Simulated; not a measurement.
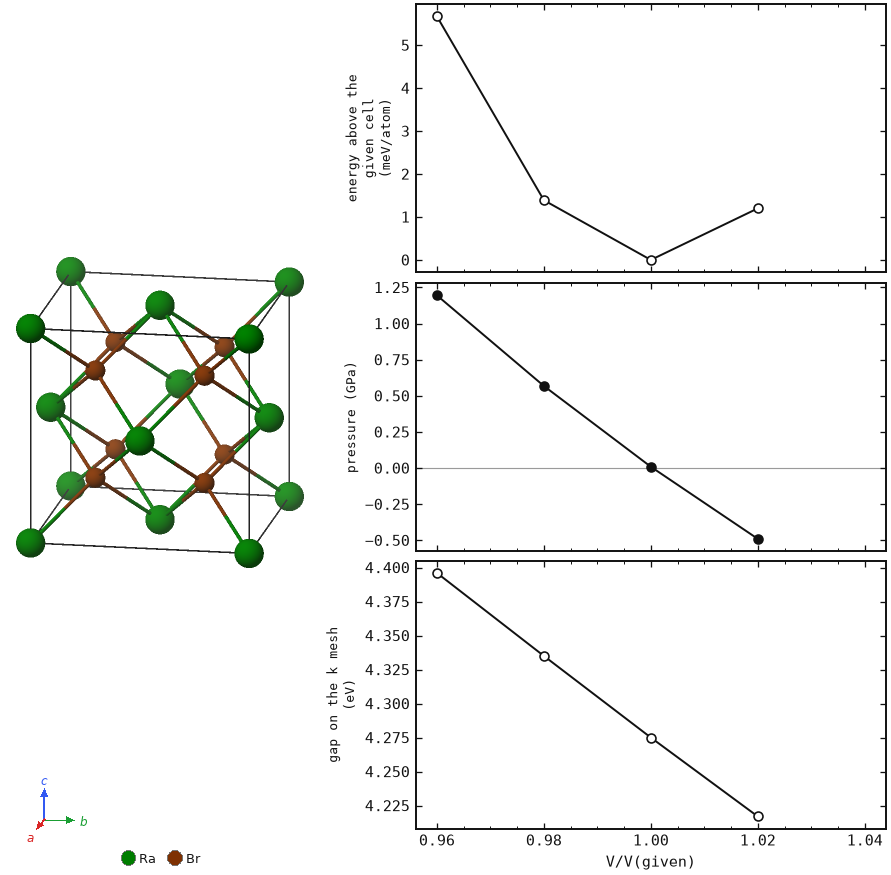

The figure shows the energy above the given cell, pressure and gap on the k mesh against V/V(given) for RaBr₂, space group Fm-3m (No. 225) (cell built by us, not taken from a database). The conventional cell is drawn beside the plot.

Starting cell:
```
CELL_PARAMETERS angstrom
0.00000 3.88718 3.88718
3.88718 0.00000 3.88718
3.88718 3.88718 0.00000
ATOMIC_POSITIONS crystal
Ra 0.00000 0.00000 0.00000
Br 0.25000 0.25000 0.25000
Br 0.75000 0.75000 0.75000
```

Computed with an electronic-structure code: plane-wave density functional theory, PAW datasets, Gaussian smearing 0.05 eV: equation of state, the given cell scaled in volume with shape and atoms relaxed at each volume (as far as symmetry leaves them free); third-order Birch-Murnaghan fit. Level: PBEsol, no spin polarisation.

PAW set soft_2; wave cutoff 600 eV; k mesh 6×6×6; symmetry use detected.

V(given) is 39.16 Å³/atom.

The point at V/V(given) 1.04 is left out of the plot. What does the calculation give there?

```
V/V(given)  energy above the given cell (meV/atom)  pressure (GPa)  gap on the k mesh (eV)
      1.04                                    4.71          -0.936                   4.162
```

Run times: 5 of the runs behind this (PBEsol single point; inputs of 3 atoms) needed 1.1 to 4.9 s of wall time each (median 1.2 s), on 4 threads of Arm Neoverse V2. Launch command: `dft run input.yaml --threads 4 --pin off --max-ram 4096MiB --backend cpu --events-out ev --progress --plain --runs-dir out`. The hosts were shared with other jobs. The program was a development build.
